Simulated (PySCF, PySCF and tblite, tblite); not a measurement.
# C₆H₁₀OSe: conformers and averaged spectra, part 4 of 4

PySCF and tblite. Atoms count from 0.

### Step 13. Boltzmann average: properties at CAM-B3LYP/6-31G*

Job settings and geometry (Å):

```
{"job": {"study": "conf", "smiles": "CC[Se]C1(OC)C=C1", "search": {"seed": 1923, "n_embed": 150, "ff_keep": 22, "window": 3.0, "nmax": 10, "temps": [220, 260, 298.15, 340, 380], "t_ref": 298.15, "order": 0.002}, "level": {"nmr": {"xc": "CAM-B3LYP", "basis": "6-31G*"}}, "kind": "conf"}, "charge": 0, "multiplicity": 1}
C     -2.489739    -0.262996     0.228139
C     -1.557103     0.210288     1.322611
Se    -0.435879     1.737832     0.766362
C      0.639567     0.765369    -0.597049
O      1.228746    -0.363552    -0.056569
C      2.425254    -0.092613     0.643012
C      1.267533     1.529122    -1.710883
C      0.242291     0.783963    -2.027686
H     -3.124421    -1.063142     0.605962
H     -1.920596    -0.646108    -0.615526
H     -3.124776     0.550684    -0.116954
H     -0.866243    -0.576449     1.628614
H     -2.107357     0.570629     2.193540
H      2.255940     0.665440     1.416315
H      3.205019     0.260012    -0.040175
H      2.734394    -1.026885     1.106378
H      2.041530     2.198946    -1.997118
H     -0.422920     0.397683    -2.760632
```

The log of the run:

```text
conformer  sym    E(xTB)   E(DFT)   G(298.15 K)  weight  dipole/D
    1     C1      0.074    0.000    0.000   0.5606    1.452
    2     C1      0.000    0.762    0.902   0.1223    1.620
    3     C1      0.931    1.003    0.837   0.1366    1.445
    4     C1      1.297    0.644    1.010   0.1019    2.873
    5     C1      1.599    1.402    1.536   0.0420    2.883
    6     C1      2.381    1.911    1.747   0.0294    2.899
    7     C1      2.912    2.671    2.571   0.0073    2.965

mean shielding (ppm) by class
class atoms           220 K      260 K   298.15 K      340 K      380 K
  0 C  0            177.057    177.186    177.291    177.385    177.459
  1 C  1            167.465    167.484    167.496    167.504    167.507
  2 Se 2           1525.919   1526.137   1526.507   1526.965   1527.387
  3 C  3            126.784    126.549    126.371    126.218    126.104
  4 O  4            268.828    268.131    267.617     267.19    266.882
  5 C  5            145.314    145.256    145.209    145.167    145.134
  6 C  6,7           68.095     68.151     68.199     68.247     68.289
  7 H  8,9,10        30.847     30.866     30.881     30.896     30.907
  8 H  11,12         29.768      29.78     29.791     29.803     29.812
  9 H  13,14,15      29.033     29.033     29.034     29.034     29.035
 10 H  16,17         24.651     24.647     24.645     24.643     24.642
```

It took 8.1 min on 1 thread of AMD EPYC, shared host. This counts the runs that the step sums up.

The search (ETKDG and KDG, UFF, GFN2-xTB) embedded 150 structures, kept 7 distinct ones after the force field and 7 after xTB; 7 were carried on (window 3.0 kcal/mol at the search's own energies). Energies: CAM-B3LYP/6-31G* with D3(BJ).

The conformers at 298 K:

```
no.  group  mirror pair  ΔE xTB  ΔE DFT    ΔG  weight (%)  μ (D)  C0–C1–Se2–C3 (°)  C1–Se2–C3–O4 (°)  Se2–C3–O4–C5 (°)     A, B, C (GHz)
  1     C1          yes    0.07    0.00  0.00        56.1   1.45               -67               -54               -82  1.86, 1.08, 1.06
  2     C1          yes    0.00    0.76  0.90        12.2   1.62                66               -85               -79  1.84, 1.12, 1.05
  3     C1          yes    0.93    1.00  0.84        13.7   1.45               171               -66               -82  2.29, 0.98, 0.89
  4     C1          yes    1.30    0.64  1.01        10.2   2.87               -75               132               -76  1.77, 1.13, 1.09
  5     C1          yes    1.60    1.40  1.54         4.2   2.88               -84              -168                80  2.24, 1.14, 0.86
  6     C1          yes    2.38    1.91  1.75         2.9   2.90              -179              -125                74  2.22, 0.99, 0.91
  7     C1          yes    2.91    2.67  2.57         0.7   2.96               -71               -57               130  1.83, 1.19, 0.95
```

Energies in kcal/mol. ΔG holds xTB vibrations and rotation, symmetry numbers and mirror pairs.

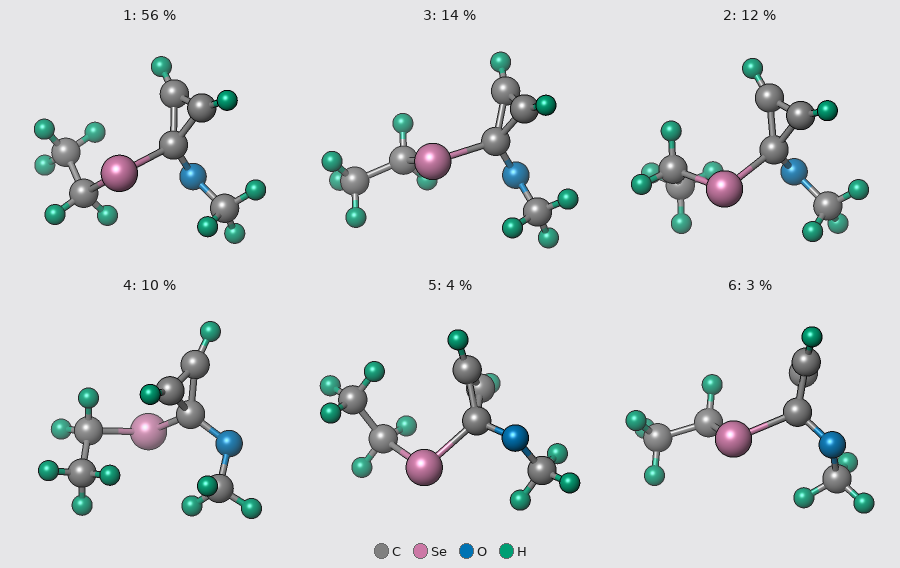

The conformers with their weights.

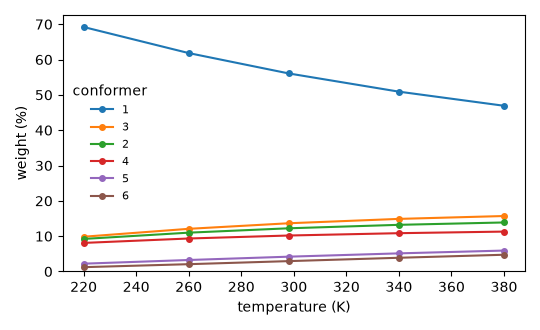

Weights against temperature.

How the weights hang on the way they are made:

```
                                  scheme    1   3   2   4   5   6  mean μ (D)
                         DFT free energy   56  14  12  10   4   3        1.73
            DFT energy, symmetry counted   51   9  14  17   5   2        1.83
                        DFT energy alone   51   9  14  17   5   2        1.83
            xTB energy, symmetry counted   38   9  44   5   3   1        1.65
                         xTB free energy   42  13  38   3   3   1        1.61
                   lowest conformer only  100   0   0   0   0   0        1.45
                           equal weights   14  14  14  14  14  14        2.31
conformers found from three starts alone    0   0  55  45   0   0        2.19
```

Shifts against references run at the same level (17O H2O 327.3, 13C TMS 195.1, 1H TMS 32.47 ppm of shielding), by class of atoms, at 298 K:

```
        atoms                              environment     no. 1     no. 3     no. 2   average
       C6, C7                                alkene CH     127.2     127.3     127.7     126.9
           C3               three-membered-ring carbon      67.2      70.0      71.9      68.7
           C5                methyl carbon bonded to O      49.5      50.1      50.3      49.8
           C1                     sp3 CH2 bonded to Se      27.7      26.6      28.1      27.6
           C0                            methyl carbon      18.4      13.9      18.5      17.8
     H16, H17                 hydrogen on an alkene CH      7.80      7.83      7.98      7.82
H13, H14, H15  hydrogen on a methyl carbon bonded to O      3.43      3.42      3.41      3.43
     H11, H12      hydrogen on an sp3 CH2 bonded to Se      2.74      3.20      2.71      2.67
  H8, H9, H10              hydrogen on a methyl carbon      1.68      1.41      1.71      1.58
          Se2                   selenium bonded to 2 C  1529 (σ)  1527 (σ)  1460 (σ)  1527 (σ)
           O4                             ether oxygen      55.3      61.7      75.4      59.7
```

Effective distances for nuclear Overhauser effects, ⟨r⁻⁶⟩^(−1/6) over all pairs of two classes (Å): H8···H11 2.62; H13···H16 3.79; H8···H16 3.80; H11···H16 3.96; H11···H13 4.18; H8···H13 4.54.

### Step 14. Results

The summary covers parts 1 to 4.

| quantity | value |
| --- | --- |
| conformers | 7; the first in weight is no. 1 (C1), 56 % at 298 K |
| root-mean-square dipole | 1.81 D |
| averaged 13C shifts (CAM-B3LYP/6-31G*) | 126.9, 68.7, 49.8, 27.6, 17.8 ppm |
| averaged 1H shifts (CAM-B3LYP/6-31G*) | 7.82, 3.43, 2.67, 1.58 ppm |

Conformer 1 leads with 56 % at 298 K, and its share goes from 69 % at 220 K to 47 % at 380 K. xTB puts no. 2 lowest, DFT no. 1. Among conformers over 5 %, H11, H12 differ by 1.25 ppm, while the average moves by 0.04 ppm from 220 to 380 K. Spin-orbit coupling is left out, which matters at and beside the heavy atoms.
